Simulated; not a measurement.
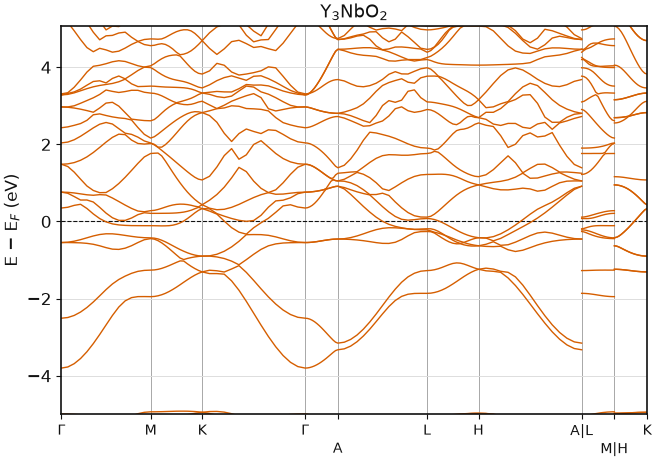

Band structure of Y₃NbO₂, space group P-3m1, 6 atoms in the cell. Level of theory: DFT PBE, scalar-relativistic, plane waves, PAW, no spin polarisation, 12×12×4 k mesh. Energies are counted from the Fermi level.

A metal: 2 bands cross the Fermi level along this path. At A the nearest levels lie 0.46 eV below and 0.91 eV above the Fermi level.

The structure is an invented one, so it need not be a known or stable phase.

Cost: the PBE single point behind this needed 79 s of wall time on one thread of Intel Xeon 6975P-C (Granite Rapids). Shared host; development build.
